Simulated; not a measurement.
# Simulated STM of Mo(310)

What would an STM show on Mo(310) at several biases?

Method: plane-wave DFT, LDA, built-in PAW, in the first sound run; inputs show where later runs differ.

## (1) The starting structure

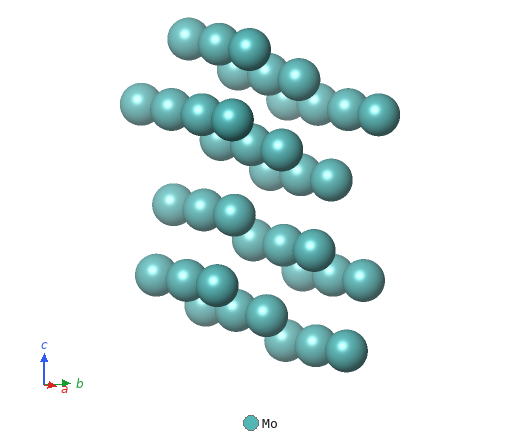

The cell as given, from the side, with the c axis up (molybdenum teal). 3×1×1 cells are drawn. Some periodic images of atoms are drawn too.

The cell holds 10 atoms: 10 Mo. Its edges and angles: a = 3.150 Å, b = 5.224 Å, c = 25.965 Å, α = 90.0°, β = 90.0°, γ = 107.5°. Vacuum lies along c.

## (2) Relaxation

The structure is relaxed first, because levels and dipoles at a surface follow the positions of the outer atoms.

Input file input.yaml:

```yaml
crystal:
  lattice:
    - [3.15, 0.0, 0.0]
    - [-1.575, 4.98058731, 0.0]
    - [0.0, 0.0, 25.9650571666]
  atoms:
    - { symbol: Mo, position: [0.9, 0.8, 0.3273630382] }
    - { symbol: Mo, position: [0.2, 0.4, 0.3657268075] }
    - { symbol: Mo, position: [0.5, 0.0, 0.4040905768] }
    - { symbol: Mo, position: [0.8, 0.6, 0.4424543461] }
    - { symbol: Mo, position: [0.1, 0.2, 0.4808181154] }
    - { symbol: Mo, position: [0.4, 0.8, 0.5191818846] }
    - { symbol: Mo, position: [0.7, 0.4, 0.5575456539] }
    - { symbol: Mo, position: [0.0, 0.0, 0.5959094232] }
    - { symbol: Mo, position: [0.3, 0.6, 0.6342731925] }
    - { symbol: Mo, position: [0.6, 0.2, 0.6726369618] }
kpoints:
  mp_grid: { grid: [9, 6, 1] }
hamiltonian:
  xc: lda
scf:
  occupations: { method: fermi_dirac, width: 0.1 }
  convergence: { dr2_threshold: 1.0e-08 }
efield:
  axis: 3
  dipole_correction: true
  ramp_position: 0.97
  ramp_width: 0.06
relax:
  f_tol: 0.015
  max_steps: 90
  constraints: [{ sites: [0, 1, 2] }]
output:
  write_potential: true
  write_density: true
  volumetric_format: npy
```

Run with:

```
dft run input.yaml --threads 4 --pin off --max-ram 6144MiB --backend cpu --events-out ev --progress --plain --runs-dir out
```

Numbers of over 12 decimals in the logs are rounded to 6 here.

Log:

```text
Warning: crystal.symmetry: narrowed to the stabiliser of the k-point mesh — unitary ops 2 → 1; excluded 1 operation that carries a point of the 9×6×1 mesh (shift [0, 0, 0]) off the mesh (the run samples exactly the mesh kpoints.mp_grid names, as under crystal.symmetry.detect: false, and its converged state has the mesh's symmetry, not the crystal's; ε∞, the Born charges and the force constants of a linear response (`dielectric:` by the response, `phonons.method: dfpt`) are averaged over those of the crystal's operations that the state keeps within a tolerance, where `mesh_tensors`, `unaveraged_element` or `gamma_mean_max_change_ev_ang2` stands beside them; [rest of the remark cut]
Engine: dft, aarch64-unknown-linux-gnu
Pseudopotentials: kind: paw
Pseudopotential: Mo, paw, valence charge 14, recommended cutoff 420 eV (normal), Mo.paw
Functional definition: SPW92
  exchange = slater_x
  correlation = pw_c
Crystal: 10 atoms, lattice volume = 407.362 Å³
Basis set: ecut = 420 eV, 7999 PW (Γ)
Bands: 84, of which v1, the nominal top of the filled ones, is band 70 counted from 1 (69 counted from 0)
Symmetry: 1 space group operations
k-points: 28 of 54 (time reversal used)
Non-local potential: Mo, projectors of the file, l = 0: 3, l = 1: 2, l = 2: 2, l = 3: 1
PAW form: soft (Blöchl's): semilocal exchange-correlation on the pseudo side does not see the compensation charge
PAW frozen core: Mo, regenerated for the run's functional, and the local potential with it (the file was generated under x = pbe(κ = 0.804, μ = 0.219515), c = pbe(β = 0.066725))
PAW one-centre angular grid: Mo, 590 points (default); XC on 64 Gauss nodes
Initial density: superposition of atomic densities (neutral atoms: chi_scale 0, normalization atom), corrected by the library's trained network
Initial wavefunctions: pseudopotential atomic-orbital guess
Functional: x = slater, c = lda
SCF iter   1: F=—  HF=-48420.716570 eV  |F-HF|=—  |Δ(HF+E_count)|=         —  Δρ=6.82e-3  dr2=8.84e-1  ethr=1.77e-3  p=-0.000 e·Å  D=-4.49e-14 V/Å  ΔV_dip=0.00 eV  dr2_dipole=3.28e-10  V_vac-E_F(+/−)=4.10/4.10 eV  ⟨swp⟩=9.1  Hψ=11579  notcnv=0
efield: sawtooth ramp at fractional position 0.9700 (set: `efield.ramp_position`, or a place that a band, a saddle search or an elastic batch's reference lends), width 0.0600; the density the first Hamiltonian is built on has a dipole p = -0.000 e·Å; the dipole correction subtracts the counter field D = -4.49e-14 V/Å, which shifts the + side's vacuum level by +0.00 eV against the − side's; the planar-averaged density in the ramp window peaks in size at 1.0e-5 e/Å³
preconditioner: auto → LDOS  [metal: Δε(μ)=0.010 eV  Ē_g=3.649 eV  σ=0.100 eV  W_gap=0.02  n_scr=76 (ndim 8)  ℏωp=14.3 eV  f_vac=0.534  D(μ)=9.22/eV (n_scr^D=42)  β→1.0]
SCF iter   2: F=—  HF=-48420.696978 eV  |F-HF|=—  |Δ(HF+E_count)|=   1.96e-2  Δρ=2.69e-3  dr2=8.59e-2  ethr=6.31e-4  p=-0.000 e·Å  D=-1.80e-6 V/Å  ΔV_dip=0.00 eV  dr2_dipole=4.30e-9  V_vac-E_F(+/−)=4.13/4.13 eV  ⟨swp⟩=1.3  Hψ=2726  notcnv=0
SCF iter   3: F=—  HF=-48420.691114 eV  |F-HF|=—  |Δ(HF+E_count)|=   5.86e-3  Δρ=1.01e-3  dr2=9.96e-3  ethr=6.14e-5  p=-0.000 e·Å  D=-7.15e-7 V/Å  ΔV_dip=0.00 eV  dr2_dipole=2.29e-11  V_vac-E_F(+/−)=4.14/4.14 eV  ⟨swp⟩=2.0  Hψ=3145  notcnv=0
SCF iter   4: F=—  HF=-48420.690186 eV  |F-HF|=—  |Δ(HF+E_count)|=   9.28e-4  Δρ=1.88e-4  dr2=3.87e-4  ethr=7.12e-6  p=-0.000 e·Å  D=-5.11e-7 V/Å  ΔV_dip=0.00 eV  dr2_dipole=2.57e-13  V_vac-E_F(+/−)=4.15/4.15 eV  ⟨swp⟩=2.2  Hψ=3287  notcnv=0
SCF iter   5: F=—  HF=-48420.690161 eV  |F-HF|=—  |Δ(HF+E_count)|=   2.52e-5  Δρ=6.52e-5  dr2=4.26e-5  ethr=2.76e-7  p=-0.000 e·Å  D=-2.68e-7 V/Å  ΔV_dip=0.00 eV  dr2_dipole=2.45e-13  V_vac-E_F(+/−)=4.15/4.15 eV  ⟨swp⟩=3.0  Hψ=3773  notcnv=0
SCF iter   6: F=—  HF=-48420.690159 eV  |F-HF|=—  |Δ(HF+E_count)|=   1.18e-6  Δρ=2.54e-5  dr2=5.44e-6  ethr=3.04e-8  p=-0.000 e·Å  D=-9.98e-8 V/Å  ΔV_dip=0.00 eV  dr2_dipole=6.46e-15  V_vac-E_F(+/−)=4.16/4.16 eV  ⟨swp⟩=2.1  Hψ=3246  notcnv=0
SCF iter   7: F=—  HF=-48420.690316 eV  |F-HF|=—  |Δ(HF+E_count)|=   1.56e-4  Δρ=8.48e-6  dr2=9.75e-7  ethr=3.89e-9  p=-0.000 e·Å  D=-3.45e-8 V/Å  ΔV_dip=0.00 eV  dr2_dipole=3.63e-13  V_vac-E_F(+/−)=4.16/4.16 eV  ⟨swp⟩=3.3  Hψ=4986  notcnv=0
SCF iter   8: F=—  HF=-48420.690316 eV  |F-HF|=—  |Δ(HF+E_count)|=   2.80e-8  Δρ=3.10e-6  dr2=7.94e-8  ethr=6.96e-10  p=-0.000 e·Å  D=-8.11e-9 V/Å  ΔV_dip=0.00 eV  dr2_dipole=2.61e-14  V_vac-E_F(+/−)=4.16/4.16 eV  ⟨swp⟩=2.6  Hψ=4262  notcnv=0
SCF iter   9: F=—  HF=-48420.690316 eV  |F-HF|=—  |Δ(HF+E_count)|=   3.14e-8  Δρ=1.27e-6  dr2=1.70e-8  ethr=7.14e-12  p=-0.000 e·Å  D=-2.62e-9 V/Å  ΔV_dip=0.00 eV  dr2_dipole=2.25e-15  V_vac-E_F(+/−)=4.16/4.16 eV  ⟨swp⟩=10.8  Hψ=17811  notcnv=0
SCF iter  10: F=-48420.690316 eV  HF=-48420.690316 eV  |F-HF|=3.57e-10  |Δ(HF+E_count)|=   2.26e-9  Δρ=4.75e-7  dr2=1.88e-9  ethr=7.14e-12  p=0.000 e·Å  D=6.46e-10 V/Å  ΔV_dip=-0.00 eV  dr2_dipole=1.79e-15  V_vac-E_F(+/−)=4.16/4.16 eV  ⟨swp⟩=9.8  Hψ=15160  notcnv=0
SCF 1 converged in 10 iterations: F = -48420.690316 eV  dr2 = 1.88e-9
  greatest PAW one-centre occupation: 0.999 electrons in one spin orbital (limit 2), on the Mo atom at site 2 (counted from 0), in its partial waves of l = 0
relax step   1: F+E_penalty+E_count = -48420.69031593 eV  Δ(F+E_penalty+E_count) = +0.000e0 eV  max|allowed force component| = 2.676e0 eV/Å  Δτ_max = 0.0000 Å  (10 SCF iters, accepted)
Initial density: handed on by an earlier stage of this run
Initial wavefunctions: those handed on with the density
iter 1 solved again at ethr=3.72e-4 eV; its pass at ethr=3.10e-3 eV (dr2=5.21e-1 eV) is discarded
SCF iter   1: F=—  HF=-48421.168362 eV  |F-HF|=—  |Δ(HF+E_count)|=         —  Δρ=9.07e-3  dr2=5.28e-1  ethr=3.72e-4  p=-0.000 e·Å  D=-7.54e-8 V/Å  ΔV_dip=0.00 eV  dr2_dipole=4.82e-3  V_vac-E_F(+/−)=4.17/4.17 eV  ⟨swp⟩=1.9  Hψ=8007  notcnv=0
efield: sawtooth ramp at fractional position 0.9700 (set: `efield.ramp_position`, or a place that a band, a saddle search or an elastic batch's reference lends), width 0.0600; the density the first Hamiltonian is built on has a dipole p = -0.000 e·Å; the dipole correction subtracts the counter field D = -7.54e-8 V/Å, which shifts the + side's vacuum level by +0.00 eV against the − side's; the planar-averaged density in the ramp window peaks in size at 1.4e-6 e/Å³
preconditioner: auto → LDOS  [metal: Δε(μ)=0.013 eV  Ē_g=3.743 eV  σ=0.100 eV  W_gap=0.03  n_scr=76 (ndim 8)  ℏωp=14.3 eV  f_vac=0.541  D(μ)=8.74/eV (n_scr^D=42)  β→1.0]
[...]
SCF iter  10: F=-48421.274497 eV  HF=-48421.274497 eV  |F-HF|=2.23e-9  |Δ(HF+E_count)|=   4.58e-9  Δρ=1.12e-6  dr2=8.29e-9  ethr=7.14e-12  p=-0.005 e·Å  D=-2.26e-3 V/Å  ΔV_dip=0.06 eV  dr2_dipole=4.81e-10  V_vac-E_F(+/−)=4.22/4.17 eV  ⟨swp⟩=10.9  Hψ=18221  notcnv=0
SCF 3 converged in 10 iterations: F = -48421.274497 eV  dr2 = 8.29e-9
relax step   3: F+E_penalty+E_count = -48421.27449675 eV  Δ(F+E_penalty+E_count) = -1.660e-1 eV  max|allowed force component| = 3.475e-1 eV/Å  Δτ_max = 0.1947 Å  (10 SCF iters, accepted)
[...]
relax step   4: F+E_penalty+E_count = -48421.29495468 eV  Δ(F+E_penalty+E_count) = -2.046e-2 eV  max|allowed force component| = 1.421e-1 eV/Å  Δτ_max = 0.0631 Å  (9 SCF iters, accepted)
[...]
relax step   5: F+E_penalty+E_count = -48421.29722297 eV  Δ(F+E_penalty+E_count) = -2.268e-3 eV  max|allowed force component| = 8.077e-2 eV/Å  Δτ_max = 0.0167 Å  (8 SCF iters, accepted)
[...]
relax step   6: F+E_penalty+E_count = -48421.29776676 eV  Δ(F+E_penalty+E_count) = -5.438e-4 eV  max|allowed force component| = 3.570e-2 eV/Å  Δτ_max = 0.0159 Å  (7 SCF iters, accepted)
SCF iter   1: F=—  HF=-48421.297740 eV  |F-HF|=—  |Δ(HF+E_count)|=         —  Δρ=2.95e-4  dr2=4.77e-4  ethr=2.90e-6  p=-0.009 e·Å  D=-4.01e-3 V/Å  ΔV_dip=0.10 eV  dr2_dipole=1.70e-5  V_vac-E_F(+/−)=4.27/4.16 eV  ⟨swp⟩=2.0  Hψ=3837  notcnv=0
efield: sawtooth ramp at fractional position 0.9700 (set: `efield.ramp_position`, or a place that a band, a saddle search or an elastic batch's reference lends), width 0.0600; the density the first Hamiltonian is built on has a dipole p = -0.009 e·Å; the dipole correction subtracts the counter field D = -4.01e-3 V/Å, which shifts the + side's vacuum level by +0.10 eV against the − side's; the planar-averaged density in the ramp window peaks in size at 7.3e-7 e/Å³
preconditioner: auto → LDOS  [metal: Δε(μ)=0.027 eV  Ē_g=3.854 eV  σ=0.100 eV  W_gap=0.07  n_scr=76 (ndim 8)  ℏωp=14.3 eV  f_vac=0.549  D(μ)=8.29/eV (n_scr^D=36)  β→1.0]
SCF iter   2: F=—  HF=-48421.297694 eV  |F-HF|=—  |Δ(HF+E_count)|=   4.65e-5  Δρ=1.48e-4  dr2=2.15e-4  ethr=3.40e-7  p=-0.009 e·Å  D=-3.90e-3 V/Å  ΔV_dip=0.10 eV  dr2_dipole=3.03e-7  V_vac-E_F(+/−)=4.26/4.16 eV  ⟨swp⟩=2.0  Hψ=3609  notcnv=0
SCF iter   3: F=—  HF=-48421.297681 eV  |F-HF|=—  |Δ(HF+E_count)|=   1.24e-5  Δρ=5.19e-5  dr2=2.66e-5  ethr=1.53e-7  p=-0.009 e·Å  D=-3.87e-3 V/Å  ΔV_dip=0.10 eV  dr2_dipole=1.00e-7  V_vac-E_F(+/−)=4.26/4.16 eV  ⟨swp⟩=2.0  Hψ=3317  notcnv=0
SCF iter   4: F=—  HF=-48421.297678 eV  |F-HF|=—  |Δ(HF+E_count)|=   2.76e-6  Δρ=8.75e-6  dr2=6.39e-7  ethr=1.90e-8  p=-0.009 e·Å  D=-3.85e-3 V/Å  ΔV_dip=0.10 eV  dr2_dipole=2.11e-8  V_vac-E_F(+/−)=4.26/4.16 eV  ⟨swp⟩=3.3  Hψ=4218  notcnv=0
SCF iter   5: F=—  HF=-48421.297835 eV  |F-HF|=—  |Δ(HF+E_count)|=   1.57e-4  Δρ=3.01e-6  dr2=6.65e-8  ethr=4.56e-10  p=-0.009 e·Å  D=-3.84e-3 V/Å  ΔV_dip=0.10 eV  dr2_dipole=4.55e-9  V_vac-E_F(+/−)=4.26/4.16 eV  ⟨swp⟩=2.8  Hψ=4755  notcnv=0
SCF iter   6: F=—  HF=-48421.297835 eV  |F-HF|=—  |Δ(HF+E_count)|=   2.54e-8  Δρ=1.37e-6  dr2=1.72e-8  ethr=7.14e-12  p=-0.009 e·Å  D=-3.83e-3 V/Å  ΔV_dip=0.10 eV  dr2_dipole=2.30e-10  V_vac-E_F(+/−)=4.26/4.16 eV  ⟨swp⟩=11.0  Hψ=17872  notcnv=0
SCF iter   7: F=-48421.297835 eV  HF=-48421.297835 eV  |F-HF|=1.31e-10  |Δ(HF+E_count)|=   1.00e-9  Δρ=4.36e-7  dr2=1.20e-9  ethr=7.14e-12  p=-0.009 e·Å  D=-3.82e-3 V/Å  ΔV_dip=0.10 eV  dr2_dipole=1.25e-10  V_vac-E_F(+/−)=4.26/4.16 eV  ⟨swp⟩=10.0  Hψ=15882  notcnv=0
SCF 7 converged in 7 iterations: F = -48421.297835 eV  dr2 = 1.20e-9
relax step   7: F+E_penalty+E_count = -48421.29783542 eV  Δ(F+E_penalty+E_count) = -6.866e-5 eV  max|allowed force component| = 7.619e-3 eV/Å  Δτ_max = 0.0044 Å  (7 SCF iters, accepted)
NSCF: frozen V_eff on 28 k-points
the band table was solved once a step of the walk had ended and its energy, with any forces and stress, was formed, with the checks that follow a solve (10403 applications of the Hamiltonian). They found nothing against the state; the energy, forces and stress were not computed again (output.eigenvalues in the input reference)
WARN: The output density's exchange-correlation potential varies sharply where the density is thin. Do not read a vacuum level from v_tot or v_xc, or from such a field of the output density. On a cell that repeats whose density bears no net charge and no dipole along the vacuum's axis use v_es (v_loc + v_h of the components); under efield.dipole_correction with no amplitude use v_es + v_field, which holds any externa [...]
SCF converged after 7 iterations
Free energy (F): -48421.297835 eV
Harris-Foulkes:  -48421.297835 eV  (|F-HF|=1.31e-10)
Internal energy: -48421.020013 eV  (E = F + TS)
E sigma→0 (E₀):  -48421.158924 eV
Entropy (-TS):   -0.277822 eV (-27.782 meV/atom)
Fermi energy:    5.433934 eV
Dipole field:    D = -0.003809 V/Å  (p = -0.008575 e·Å, saw-weighted, corrected)
Work function:   Φ+ = 4.2622 eV   Φ− = 4.1633 eV
Levels:          The Fermi level and band energies are counted from a zero that moves with the ramp; work functions are not
--- Per-component energies (eV) ---
  E_band       = -2714.439856
  E_kinetic    = 4409.836716
  E_local      = -201439.981622  (includes V_loc(G=0)·N_el)
  E_nonlocal   = 1485.565712
  E_hartree    = 98292.562983
  E_xc         = -1817.184887
  E_vxc        = -2277.435080  (∫ρ·V_xc dr)
  E_paw        = -30896.231224  (= ΣΔE_a)
  E_vpaw       = -1477.482503  (= ΣTr[D̂ρ^β])
  E_aug_tail   = 0.000301  (compensation charges beyond the density's cutoff)
  E_efield     = 0.000016  (sawtooth field / dipole correction)
  E_vefield    = -0.063510  (∫n·V_field dr)
  E_ewald      = 81539.683829
  E_core_change = 4.728162  (= ΣΔE_core)
  E_smearing   = -0.277822  (= −TS)
  E_closure    = -0.000000  (closes the sum)
  Σ components = -48421.297835   (vs F -48421.297835, Δ=0.00e0)
--- Forces (eV/Å), atoms counted from 1 ---
  atom   1  Mo    -0.00800792    -0.43293781     2.37709818
  atom   2  Mo     0.00675445     0.62192387    -0.64095212
  atom   3  Mo     0.00123972    -0.18955477    -1.73575060
  atom   4  Mo     0.00015654    -0.00096635     0.00039043
  atom   5  Mo    -0.00010477    -0.00034921     0.00061426
  atom   6  Mo     0.00008671     0.00044672    -0.00241509
  atom   7  Mo    -0.00030518    -0.00078222     0.00307520
  atom   8  Mo     0.00005708     0.00257256     0.00193878
  atom   9  Mo     0.00018551    -0.00135295     0.00351202
  atom  10  Mo    -0.00006151     0.00098296    -0.00761911
  max |Σ_I F_I| component: 1.08e-4 eV/Å
--- Band table (eV; the first three rows and the last of 28) ---
  k-point 0: bands = [... 66 lower, 4.4889, 4.8383, 5.0924, 5.1922, 5.2207, 5.4259, 5.5831, 5.7141, ... 10 higher]
  k-point 1: bands = [... 66 lower, 4.6542, 4.8010, 4.9034, 5.0967, 5.4141, 5.4545, 5.6425, 5.7391, ... 10 higher]
  k-point 2: bands = [... 66 lower, 4.8297, 4.8920, 5.2071, 5.3433, 5.3876, 5.7846, 5.9518, 5.9800, ... 10 higher]
  k-point 27: bands = [... 66 lower, 4.6834, 5.1785, 5.3988, 5.5907, 5.8165, 6.0346, 6.1623, 6.3895, ... 10 higher]
--- Relaxed structure (7 steps of the walk, 7 accepted, 0 SCFs on fresh bases) ---
  F+E_penalty+E_count = -48421.29783542 eV   max|allowed force component| = 7.619e-3 eV/Å
  atoms:
    - { symbol: Mo, position: [0.9, 0.8, 0.327363] }
    - { symbol: Mo, position: [0.2, 0.4, 0.3657268075] }
    - { symbol: Mo, position: [0.5, 0.0, 0.4040905768] }
    - { symbol: Mo, position: [0.798141, 0.596218, 0.438296] }
    - { symbol: Mo, position: [0.097111, 0.194155, 0.477509] }
    - { symbol: Mo, position: [0.398470, 0.795985, 0.515585] }
    - { symbol: Mo, position: [0.699467, 0.398679, 0.550977] }
    - { symbol: Mo, position: [-0.00374354, -0.00777595, 0.591044] }
    - { symbol: Mo, position: [0.293365, 0.586266, 0.627565] }
    - { symbol: Mo, position: [0.608591, 0.217329, 0.655953] }
```

Run time: 3.6 min. Hardware: 4 threads of Arm Neoverse V1, shared host; peak memory 1.3 GiB.

Step by step:

| step | energy less that of the first step (eV) | largest force component (eV/Å) |
| --- | --- | --- |
| 1 | 0.0000 | 2.6755 |
| 2 | -0.4182 | 0.8125 |
| 3 | -0.5842 | 0.3475 |
| 4 | -0.6046 | 0.1421 |
| 5 | -0.6069 | 0.0808 |
| 6 | -0.6075 | 0.0357 |
| 7 | -0.6075 | 0.0076 |

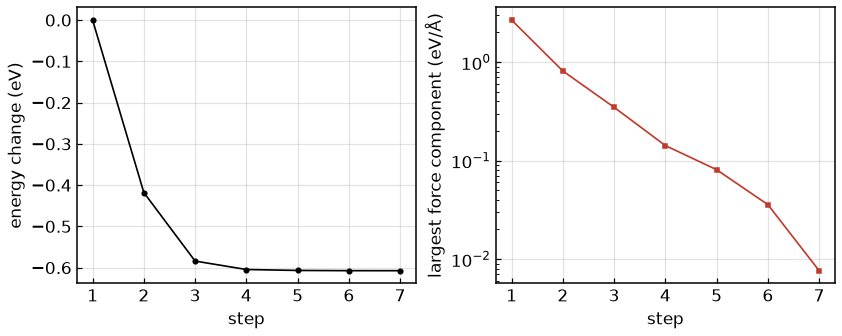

Energy and largest force along the relaxation.

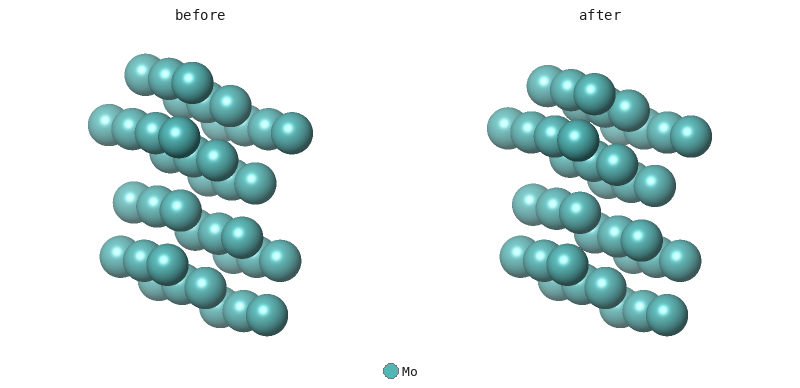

The structure before and after the relaxation, drawn at the same scale.

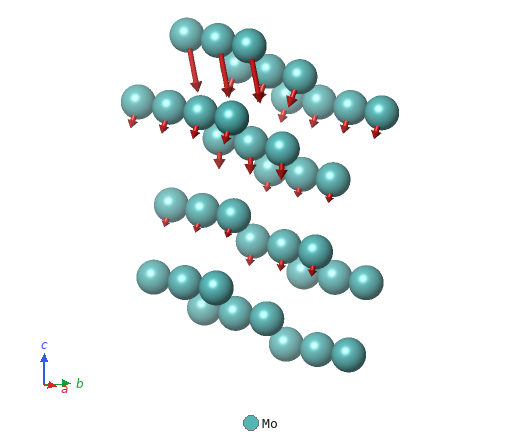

Displacements in the relaxation, exaggerated; the longest in the cell stands for 0.44 Å. 3×1×1 cells are drawn. Some periodic images of atoms are drawn too.

The atoms that moved most (Å):

| atom | dx | dy | dz | length |
| --- | --- | --- | --- | --- |
| Mo10 | 0.000 | 0.086 | -0.433 | 0.442 |
| Mo9 | 0.001 | -0.068 | -0.174 | 0.187 |
| Mo7 | 0.000 | -0.007 | -0.171 | 0.171 |
| Mo8 | 0.000 | -0.039 | -0.126 | 0.132 |
| Mo4 | 0.000 | -0.019 | -0.108 | 0.110 |
| Mo6 | 0.002 | -0.020 | -0.093 | 0.096 |
| Mo5 | 0.000 | -0.029 | -0.086 | 0.091 |

This step gave:

- energy at zero smearing: -48421.1589 eV
- work function, upper face: 4.262 eV
- work function, lower face: 4.163 eV
- dipole along the normal: -0.008575 e·Å
- step between the vacuum levels: 0.09890 eV

The relaxation took 7 steps and lowered the energy by 0.61 eV; the largest force on the free atoms ends at 0.0076 eV/Å.

The work function of the upper face is 4.26 eV.

[end of part 1 of 3]

[Logs are printed without paths, hosts, clocks, repeated set-up lines and the standing remarks that a program may print on its own settings, such as how far it seeks lower states.]

[Hosts, paths, dates, database ids (printed as entryN), source tags and the programs' standing remarks are cut or masked in the printed files.]
